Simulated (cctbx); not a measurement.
# What bonding does to the structure factors of BiPt

BiPt in the hexagonal space group P6₃/mmc, a = 3.858 Å and c = 7.420 Å. Static structure factors of the conventional cell, from a density by PBE in GPAW (a 450 eV cutoff and 7 × 7 × 3 k-points), are set against those of free spherical atoms at the same places. The cell and the atoms were relaxed with PBE first.

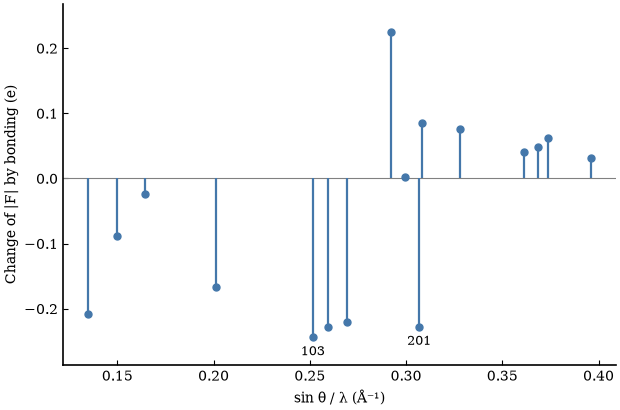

Among the reflections shown the largest change is on 103: |F| goes from 107.66 to 107.42 e, a change of −0.2 %.

```
reflection  d (Å)  free atoms (e)  crystal (e)  change (e)
       002  3.710            8.20         8.00      −0.208
       100  3.341           78.39        78.30      −0.089
       101  3.047          119.77       119.75      −0.024
       102  2.483          206.26       206.09      −0.166
       103  1.988          107.66       107.42      −0.244
       110  1.929          254.10       253.87      −0.228
       004  1.855          250.94       250.72      −0.221
       112  1.712            7.77         8.00       0.225
```

The structure is taken as given: this run doesn't tell whether it is the form that the compound takes at room conditions.

Unless a measurement is named, the values are calculated.

Measured cost of this study's runs, whether or not they are used above (BiPt), on shared hosts:

| program | run | level | atoms | k-mesh | cutoff | hardware | wall time |
| --- | --- | --- | --- | --- | --- | --- | --- |
| GPAW | SCF and density | PBE | 4 | 7×7×3 | 450 eV | 4 MPI ranks of Arm Neoverse N1 | 22 s |
| cctbx | structure factors | – | – | – | – | 1 thread of Arm Neoverse N1 | 0.45 s |

Each time is that of one step. Some steps read the files of earlier runs, which need not all be listed here.
